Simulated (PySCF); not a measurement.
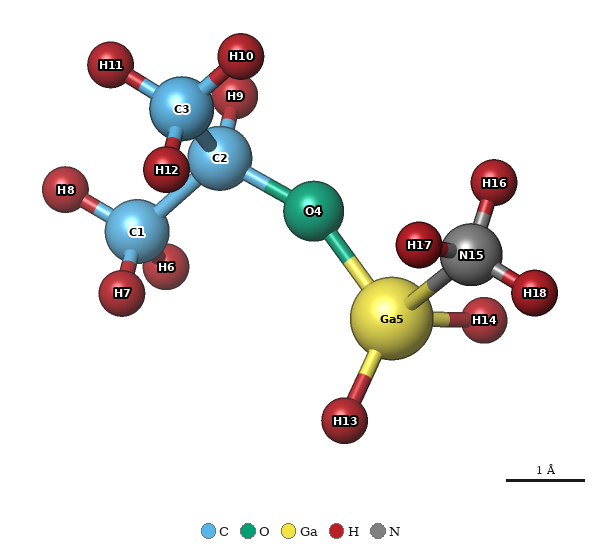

**Figure 1.** The input geometry (ball-and-stick view, seen at a tilt; atoms are numbered from 1 in the order of the input). Sticks mark near contacts. Bond lengths as drawn: C–C 1.53 Å, C–H 1.09 to 1.10 Å, C–O 1.40 Å, Ga–H 1.54 to 1.55 Å, Ga–N 2.19 Å, Ga–O 1.72 Å and H–N 1.02 Å.

**Geometry relaxation, with input and output: C3H12GaNO**

The run: geometry relaxation of C3H12GaNO, SMILES CC(C)[O][GaH2-][NH3+]. Method and program: PBE0-D3(BJ)/ma-def2-SVP geometry optimisation, gas phase (PySCF 2.14.0).

### What the program printed
```
step   0  E = -2175.44039593  max force = 0.051323
step   1  E = -2175.44877298  max force = 0.018531
step   2  E = -2175.45093644  max force = 0.007436
step   3  E = -2175.45135133  max force = 0.002385
step   4  E = -2175.45226252  max force = 0.005950
step   5  E = -2175.45283169  max force = 0.003691
step   6  E = -2175.45315558  max force = 0.001676
step   7  E = -2175.45312711  max force = 0.001344
step   8  E = -2175.45329178  max force = 0.000550
step   9  E = -2175.45330205  max force = 0.000165
optimisation converged
```

### Trajectory as extended XYZ (Å, eV, eV/Å), 10 frames, from step=0 to step=9
```
18
Properties=species:S:1:pos:R:3:forces:R:3 step=0 energy=-59196.74838
C    -0.8574    0.1851    1.2796    0.2738  -0.4286  -0.5351
C    -0.5393   -0.5258   -0.0339    0.6209   0.7477  -0.0815
C    -1.2861    0.1353   -1.1946    0.4184  -0.4503   0.5042
O     0.8390   -0.5219   -0.2833   -2.6391  -1.0311  -0.4875
Ga    2.4623    0.0307   -0.1214    1.7854   0.7203   0.1561
H    -0.3080   -0.2902    2.0907    0.1330  -0.1418   0.3690
H    -0.5391    1.2247    1.2109    0.0540   0.4283   0.0392
H    -1.9228    0.1430    1.4935   -0.4453   0.0356   0.1726
H    -0.8647   -1.5756    0.0421   -0.0886  -0.2039   0.0197
H    -1.0571   -0.3775   -2.1269    0.0488  -0.1844  -0.3883
H    -2.3588    0.0969   -1.0243   -0.5184   0.0313  -0.0132
H    -0.9745    1.1750   -1.2799    0.0739   0.4514  -0.0569
H     2.7501    1.4738    0.3561    0.0055   0.5390   0.0845
H     3.4199   -1.1248    0.2168    0.4533  -0.4766   0.0818
N     2.8384    0.1708   -2.2734   -0.2487  -0.0743   0.1817
H     2.5277   -0.7333   -2.6267   -0.0162  -0.0150  -0.0596
H     2.2354    0.8839   -2.6805   -0.0017   0.0220  -0.0343
H     3.7922    0.3296   -2.5887    0.0911   0.0304   0.0475
18
Properties=species:S:1:pos:R:3:forces:R:3 step=1 energy=-59196.97633
C    -0.7566    0.2006    1.2563   -0.0209  -0.0507  -0.0382
C    -0.5520   -0.5363   -0.0608   -0.0457   0.1186   0.0654
C    -1.3050    0.1477   -1.1977   -0.0635  -0.0638   0.0452
O     0.7810   -0.6718   -0.3934    0.9529  -0.0607  -0.2136
Ga    2.4872    0.0018   -0.1072   -0.4350  -0.0558  -0.0193
H    -0.2113   -0.3059    2.0671   -0.0146  -0.0067   0.0276
H    -0.3756    1.2320    1.1776   -0.0213   0.0258   0.0222
H    -1.8244    0.2393    1.5257    0.0333   0.0362   0.0440
H    -0.9652   -1.5638    0.0511   -0.0772   0.0902   0.0334
H    -1.1527   -0.4027   -2.1387    0.0021   0.0032  -0.0043
H    -2.3870    0.1919   -0.9960   -0.0216   0.0265  -0.0253
H    -0.9339    1.1770   -1.3309   -0.0084   0.0348  -0.0071
H     2.6830    1.4972    0.3835   -0.1307  -0.0848  -0.0406
H     3.5279   -1.1375    0.2368   -0.0843   0.0351  -0.0335
N     2.7774    0.1615   -2.2353   -0.0228  -0.0593   0.1371
H     2.5108   -0.7539   -2.5983   -0.0256  -0.0041  -0.0134
H     2.1299    0.8435   -2.6286   -0.0037   0.0108   0.0189
H     3.7210    0.3786   -2.5542   -0.0128   0.0048   0.0016
18
Properties=species:S:1:pos:R:3:forces:R:3 step=2 energy=-59197.03520
C    -0.6429    0.2209    1.2320   -0.0262   0.0367   0.0340
C    -0.5409   -0.5415   -0.0811   -0.0797  -0.0680  -0.0096
C    -1.3041    0.1652   -1.1961   -0.0567   0.0185  -0.0332
O     0.7684   -0.7780   -0.4768    0.3824  -0.0176  -0.0313
Ga    2.4192   -0.0395   -0.1084   -0.1599  -0.0151   0.0149
H    -0.0973   -0.3079    2.0308   -0.0247   0.0176  -0.0170
H    -0.2114    1.2322    1.1299   -0.0283  -0.0433   0.0184
H    -1.6951    0.3254    1.5474    0.0751   0.0139   0.0106
H    -1.0174   -1.5359    0.0682   -0.0392   0.0781   0.0280
H    -1.2155   -0.4072   -2.1338    0.0007   0.0310   0.0338
H    -2.3766    0.2690   -0.9591    0.0416   0.0099  -0.0043
H    -0.8902    1.1753   -1.3636   -0.0192  -0.0208   0.0026
H     2.5108    1.4579    0.3966   -0.0758  -0.0661  -0.0083
H     3.4907   -1.1391    0.2541   -0.0230   0.0292   0.0040
N     2.7310    0.1494   -2.2020    0.0726  -0.0109  -0.0443
H     2.5076   -0.7707   -2.5832   -0.0248   0.0131   0.0046
H     2.0546    0.8078   -2.5877    0.0036  -0.0047   0.0159
H     3.6655    0.4159   -2.5104   -0.0185  -0.0016  -0.0188
18
Properties=species:S:1:pos:R:3:forces:R:3 step=3 energy=-59197.04649
C    -0.5810    0.2359    1.2199   -0.0556   0.0304   0.0353
C    -0.5498   -0.5374   -0.0926   -0.0487  -0.0919  -0.0135
C    -1.1968    0.2574   -1.2210   -0.0441  -0.0078  -0.0266
O     0.7337   -0.9544   -0.4545    0.0326   0.1147   0.1026
Ga    2.3274   -0.1107   -0.0818    0.1226  -0.0357  -0.0724
H    -0.0900   -0.3391    2.0217   -0.0072  -0.0019  -0.0182
H    -0.0634    1.2050    1.1224   -0.0259  -0.0449   0.0191
H    -1.6170    0.4364    1.5374    0.0087   0.0032  -0.0042
H    -1.1585   -1.4548    0.0532    0.0134   0.0083  -0.0174
H    -1.1380   -0.3128   -2.1611   -0.0117   0.0066   0.0007
H    -2.2596    0.4649   -1.0129    0.0297   0.0277  -0.0121
H    -0.6836    1.2240   -1.3668    0.0067  -0.0002   0.0166
H     2.2828    1.3868    0.4143    0.0151  -0.0273  -0.0329
H     3.4556   -1.1369    0.3065    0.0066   0.0179   0.0171
N     2.6762    0.0839   -2.1879   -0.0780   0.0120   0.0282
H     2.3885   -0.8243   -2.5535   -0.0034  -0.0163  -0.0135
H     2.0200    0.7728   -2.5543    0.0250   0.0080  -0.0326
H     3.6102    0.3023   -2.5314    0.0140  -0.0030   0.0237
18
Properties=species:S:1:pos:R:3:forces:R:3 step=4 energy=-59197.07128
C    -0.6967    0.1988    1.2407    0.0536   0.0135   0.0124
C    -0.5433   -0.5235   -0.0946    0.1115  -0.0436   0.1008
C    -1.0533    0.3327   -1.2478   -0.0230  -0.0117  -0.0223
O     0.7650   -0.9672   -0.3262   -0.3059  -0.0320   0.0609
Ga    2.3564   -0.0983   -0.0606    0.0627   0.0072  -0.0722
H    -0.2753   -0.4062    2.0588    0.0001  -0.0223  -0.0284
H    -0.1757    1.1694    1.2274    0.0324   0.0075   0.0140
H    -1.7543    0.3907    1.4780   -0.0424   0.0038  -0.0331
H    -1.1876   -1.4254   -0.0467    0.0510  -0.0353  -0.0431
H    -0.9453   -0.2120   -2.1982   -0.0116  -0.0017  -0.0301
H    -2.1187    0.5838   -1.1177    0.0170   0.0252  -0.0258
H    -0.4899    1.2792   -1.3199    0.0134   0.0032   0.0276
H     2.2960    1.4115    0.3785    0.0154   0.0520  -0.0003
H     3.5080   -1.0972    0.3187    0.0158   0.0061   0.0183
N     2.6249    0.0227   -2.1890   -0.0070   0.0663   0.0151
H     2.2280   -0.8562   -2.5227   -0.0032  -0.0362   0.0203
H     2.0497    0.7738   -2.5686    0.0131   0.0102  -0.0103
H     3.5717    0.1227   -2.5520    0.0072  -0.0121  -0.0038
18
Properties=species:S:1:pos:R:3:forces:R:3 step=5 energy=-59197.08677
C    -0.8500    0.1737    1.2592    0.0812  -0.0119  -0.0223
C    -0.5261   -0.4823   -0.0808    0.0443  -0.0783   0.0803
C    -0.8103    0.4636   -1.2439   -0.0198  -0.0079   0.0240
O     0.7735   -0.9977   -0.1280   -0.1898   0.0146   0.0269
Ga    2.3653   -0.0905   -0.0597    0.0325   0.0625   0.0086
H    -0.5632   -0.4907    2.0876    0.0046  -0.0335  -0.0146
H    -0.3056    1.1236    1.3766    0.0638   0.0314   0.0190
H    -1.9250    0.3897    1.3554   -0.0418   0.0153  -0.0407
H    -1.2076   -1.3500   -0.1889   -0.0053  -0.0145  -0.0236
H    -0.6020   -0.0378   -2.2018   -0.0245  -0.0027  -0.0475
H    -1.8652    0.7809   -1.2514    0.0001   0.0190  -0.0276
H    -0.1890    1.3734   -1.1761    0.0122  -0.0061   0.0211
H     2.3279    1.4422    0.2966   -0.0128   0.0422   0.0026
H     3.5425   -1.0660    0.2912    0.0316  -0.0058   0.0259
N     2.5137   -0.0958   -2.2030    0.0373  -0.0071  -0.0581
H     1.9831   -0.9409   -2.4211    0.0082  -0.0169  -0.0226
H     2.0462    0.6864   -2.6598   -0.0126   0.0217   0.0399
H     3.4511   -0.1815   -2.5940   -0.0093  -0.0222   0.0087
18
Properties=species:S:1:pos:R:3:forces:R:3 step=6 energy=-59197.09559
C    -0.8154    0.1426    1.2814   -0.0042  -0.0093  -0.0246
C    -0.5474   -0.4871   -0.0817   -0.0642   0.0862  -0.0494
C    -0.8993    0.4751   -1.2165    0.0464   0.0044   0.0041
O     0.7571   -0.9637   -0.1973    0.0808  -0.0791   0.0082
Ga    2.3373   -0.0284   -0.1004   -0.0171   0.0543   0.0529
H    -0.5434   -0.5606    2.0823   -0.0019  -0.0136   0.0101
H    -0.2207    1.0617    1.4136    0.0095  -0.0025  -0.0064
H    -1.8790    0.4066    1.3996    0.0170   0.0011   0.0031
H    -1.2129   -1.3683   -0.1796   -0.0302  -0.0060   0.0190
H    -0.7513   -0.0131   -2.1940    0.0180   0.0162   0.0119
H    -1.9475    0.8094   -1.1675   -0.0214  -0.0140   0.0237
H    -0.2617    1.3755   -1.1677   -0.0067  -0.0176  -0.0159
H     2.2547    1.5220    0.1834   -0.0065  -0.0101  -0.0122
H     3.5246   -0.9539    0.3510   -0.0045   0.0021   0.0186
N     2.5900   -0.1328   -2.2232    0.0139  -0.0280  -0.0609
H     2.0325   -0.9600   -2.4461   -0.0031   0.0101   0.0004
H     2.1936    0.6569   -2.7315   -0.0111   0.0050   0.0211
H     3.5450   -0.2810   -2.5476   -0.0148   0.0007  -0.0036
18
Properties=species:S:1:pos:R:3:forces:R:3 step=7 energy=-59197.09481
C    -0.8236    0.1133    1.2904   -0.0131   0.0024   0.0000
C    -0.5285   -0.4832   -0.0810   -0.0044   0.0628  -0.0227
C    -0.8273    0.5162   -1.1983    0.0172   0.0146  -0.0125
O     0.7741   -0.9788   -0.1629   -0.0003  -0.0394   0.0153
Ga    2.3376   -0.0083   -0.1043   -0.0295  -0.0495  -0.0458
H    -0.6085   -0.6259    2.0765    0.0007   0.0038   0.0008
H    -0.1970    1.0028    1.4733   -0.0045  -0.0108  -0.0095
H    -1.8794    0.4173    1.3795    0.0147  -0.0026   0.0096
H    -1.2069   -1.3487   -0.2220   -0.0127  -0.0106   0.0144
H    -0.6700    0.0515   -2.1861    0.0082   0.0080   0.0150
H    -1.8677    0.8771   -1.1645   -0.0054  -0.0232   0.0171
H    -0.1679    1.3975   -1.1116   -0.0196  -0.0135  -0.0125
H     2.2088    1.5514    0.1018    0.0167  -0.0096  -0.0032
H     3.5476   -0.8810    0.3864   -0.0059   0.0097   0.0049
N     2.5305   -0.1857   -2.2424    0.0036   0.0691   0.0242
H     1.9191   -0.9767   -2.4537    0.0116  -0.0015   0.0609
H     2.1535    0.6358   -2.7135    0.0121  -0.0116  -0.0414
H     3.4616   -0.3751   -2.6093    0.0105   0.0022  -0.0146
18
Properties=species:S:1:pos:R:3:forces:R:3 step=8 energy=-59197.09929
C    -0.7974    0.1338    1.2885    0.0027  -0.0049   0.0087
C    -0.5377   -0.4801   -0.0822    0.0168   0.0013  -0.0062
C    -0.8687    0.5014   -1.2045    0.0019   0.0029  -0.0054
O     0.7644   -0.9761   -0.1930   -0.0283  -0.0130   0.0063
Ga    2.3298   -0.0100   -0.1067    0.0100  -0.0006  -0.0192
H    -0.5588   -0.5935    2.0792    0.0006   0.0044  -0.0060
H    -0.1695    1.0275    1.4413   -0.0005   0.0017  -0.0004
H    -1.8509    0.4354    1.4032   -0.0006   0.0035   0.0033
H    -1.2192   -1.3487   -0.1903    0.0127   0.0002  -0.0043
H    -0.7198    0.0276   -2.1885    0.0002  -0.0032   0.0011
H    -1.9149    0.8435   -1.1534    0.0026  -0.0068   0.0012
H    -0.2225    1.3935   -1.1416   -0.0026   0.0071   0.0015
H     2.2125    1.5459    0.1191   -0.0027   0.0111   0.0001
H     3.5311   -0.8939    0.3872   -0.0069   0.0025  -0.0011
N     2.5566   -0.1751   -2.2394    0.0024  -0.0010   0.0252
H     1.9726   -0.9945   -2.4165   -0.0155  -0.0095  -0.0081
H     2.1543    0.6121   -2.7466   -0.0025   0.0006   0.0011
H     3.4939   -0.3498   -2.5981    0.0097   0.0036   0.0021
18
Properties=species:S:1:pos:R:3:forces:R:3 step=9 energy=-59197.09957
C    -0.7999    0.1435    1.2881   -0.0004  -0.0047  -0.0024
C    -0.5394   -0.4736   -0.0812    0.0017  -0.0023  -0.0018
C    -0.8668    0.5061   -1.2062    0.0019  -0.0006   0.0050
O     0.7609   -0.9739   -0.1873    0.0028   0.0025  -0.0014
Ga    2.3263   -0.0056   -0.1105   -0.0009   0.0015   0.0047
H    -0.5635   -0.5832    2.0798    0.0008   0.0006   0.0013
H    -0.1699    1.0358    1.4400    0.0019   0.0032  -0.0002
H    -1.8526    0.4482    1.4016   -0.0023   0.0022   0.0017
H    -1.2217   -1.3413   -0.1895   -0.0005   0.0016  -0.0001
H    -0.7120    0.0313   -2.1888   -0.0002  -0.0028  -0.0022
H    -1.9142    0.8443   -1.1598   -0.0022  -0.0019  -0.0018
H    -0.2241    1.4006   -1.1411    0.0000   0.0041  -0.0010
H     2.2090    1.5530    0.1013   -0.0025   0.0002  -0.0038
H     3.5262   -0.8842    0.3944    0.0027  -0.0019   0.0065
N     2.5597   -0.1962   -2.2354   -0.0024   0.0003  -0.0085
H     1.9692   -1.0122   -2.4097    0.0013  -0.0019   0.0005
H     2.1692    0.5890   -2.7551    0.0008   0.0001   0.0034
H     3.4992   -0.3826   -2.5831   -0.0026  -0.0002   0.0004
```

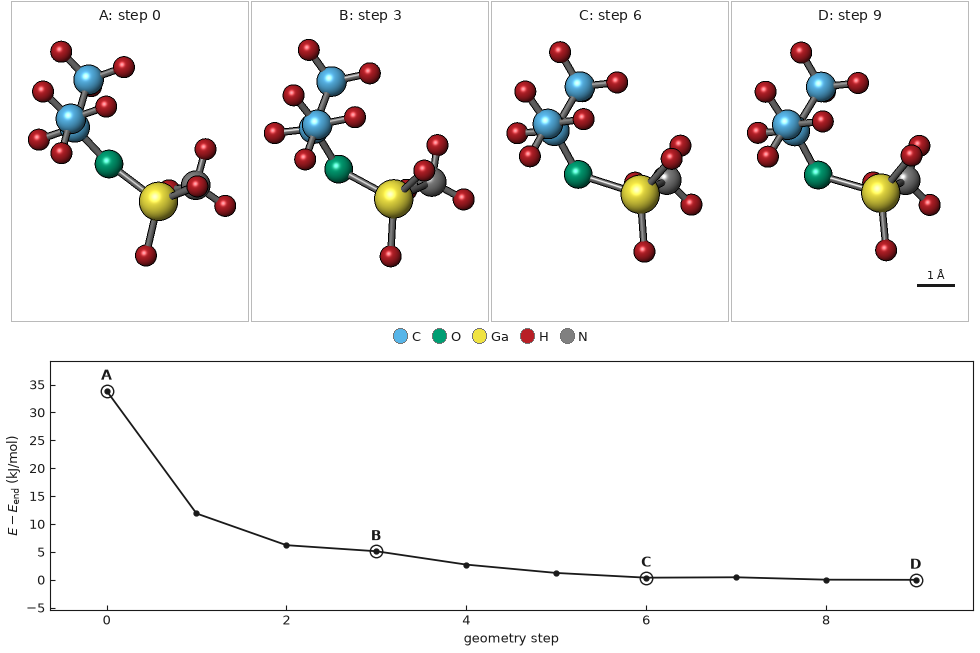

**Figure 2.** Frames of the relaxation (ball-and-stick view, seen at a tilt) above the curves, on which the letters mark them (steps are counted from 0).

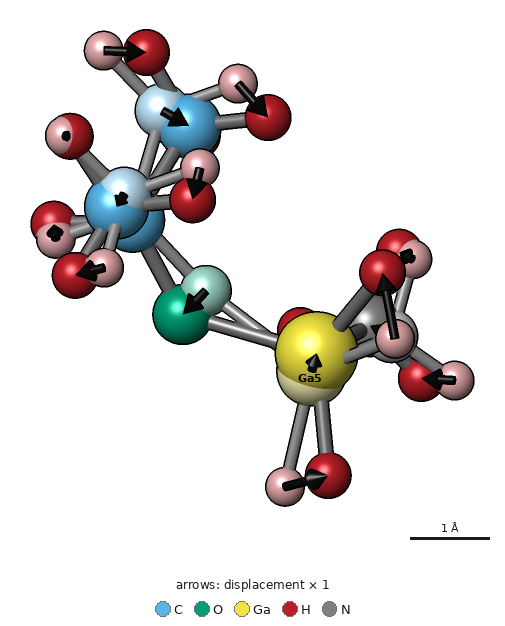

**Figure 3.** Start (faint) and end (solid) with the displacements as black arrows, at true length (ball-and-stick view, seen at a tilt). The two geometries are laid on each other by the best rigid fit. Over 9 geometry steps the energy falls by 33.9 kJ/mol. Largest force component: 2.6 eV/Å at the start, 0.0085 eV/Å at the end. The atom that moves furthest after the best rigid fit is H13 (0.86 Å). By element the largest moves are H 0.86 Å, O 0.43 Å, C 0.40 Å, N 0.31 Å, Ga 0.25 Å. Distances before and after: O4–Ga5 1.722 → 1.842 Å, Ga5–N15 2.189 → 2.146 Å, Ga5–H14 1.538 → 1.571 Å, Ga5–H13 1.547 → 1.577 Å. Among the angles that change: C2–O4–Ga5 155.7° → 126.8°, O4–Ga5–N15 95.2° → 90.3°, Ga5–N15–H17 109.6° → 113.2°. (Atoms are counted from 1 in the order of the input.)

This output came from the following input.

### Input
```
{"job": {"xc": "PBE0", "basis": "ma-def2-SVP", "d3": "d3bj", "grid": 1, "kind": "geom"}, "charge": 0, "multiplicity": 1}
C     -0.857435     0.185077     1.279591
C     -0.539353    -0.525784    -0.033890
C     -1.286151     0.135337    -1.194550
O      0.839049    -0.521868    -0.283311
Ga     2.462278     0.030747    -0.121424
H     -0.307978    -0.290169     2.090736
H     -0.539109     1.224735     1.210875
H     -1.922766     0.143002     1.493491
H     -0.864659    -1.575550     0.042058
H     -1.057093    -0.377541    -2.126899
H     -2.358780     0.096878    -1.024248
H     -0.974466     1.175045    -1.279862
H      2.750138     1.473802     0.356072
H      3.419864    -1.124796     0.216839
N      2.838393     0.170838    -2.273391
H      2.527706    -0.733294    -2.626715
H      2.235434     0.883872    -2.680513
H      3.792162     0.329578    -2.588694
```

The first line tells a small driver script what to run in PySCF; the rest is the geometry in Å.

Launch command:
```bash
OMP_NUM_THREADS=1 python <driver script> task.json out
```

### Key numbers

- outcome: converged
- total energy: −2175.453302 hartree
- dipole moment: 4.59 D
- point group: C1
- hardware: 1 CPU thread, shared host
- wall time: 3.9 min
- peak memory: 0.79 GiB

Hardware: one thread of AMD EPYC 7R43. The machine was shared with other jobs.
